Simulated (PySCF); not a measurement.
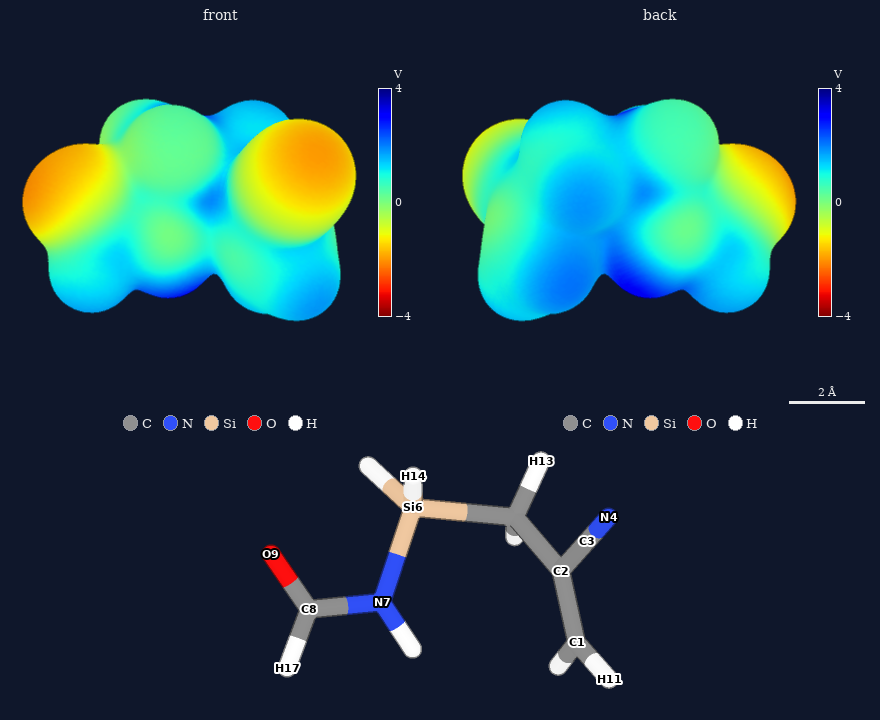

C5H8N2OSi (SMILES C=C(C#N)C[SiH2]NC=O). The molecular electrostatic potential painted on the density surface at 0.004 e/bohr³, seen from the front and from behind; red is negative and blue positive. The bare structure is drawn below in the same view.

Geometry: GFN2-xTB.

These are results of PBE0/pcSseg-1, SCF density, gas phase, non-relativistic in PySCF 2.14.0, not measurements.

```xyz
17

C    -1.6834   -0.9245   -1.2481
C    -1.2634   -1.0787    0.0085
C    -2.1677   -0.8574    1.0767
N    -2.8960   -0.6917    1.9461
C     0.1267   -1.4410    0.4064
Si    1.1142    0.0935    1.0035
N     0.9437    1.2163   -0.3387
C     1.6113    2.3667   -0.1612
O     2.2634    2.5610    0.8347
H    -1.0242   -1.0986   -2.0827
H    -2.6961   -0.6396   -1.4778
H     0.6325   -1.9148   -0.4346
H     0.1023   -2.1573    1.2257
H     0.4964    0.6753    2.1878
H     2.5168   -0.2818    1.1403
H     0.3922    1.0813   -1.1708
H     1.5245    3.1031   -0.9772
```

> Which sites attract a positive test charge, and which a negative one?

A positive charge is drawn to the negative regions and a negative charge to the positive ones. The most negative region (about −2.0 V) lies over O9, the most positive (about +3.0 V) over H16. O9 is a likely acceptor of a hydrogen bond.

> How polar is the molecule by this calculation?

Its dipole moment is 5.34 D.

The PBE0/pcSseg-1 NMR shielding run behind this (17 atoms in its input) took 42 s of wall time on one thread of Arm Neoverse V1, with a peak memory of 0.88 GiB. The host was shared with other jobs.
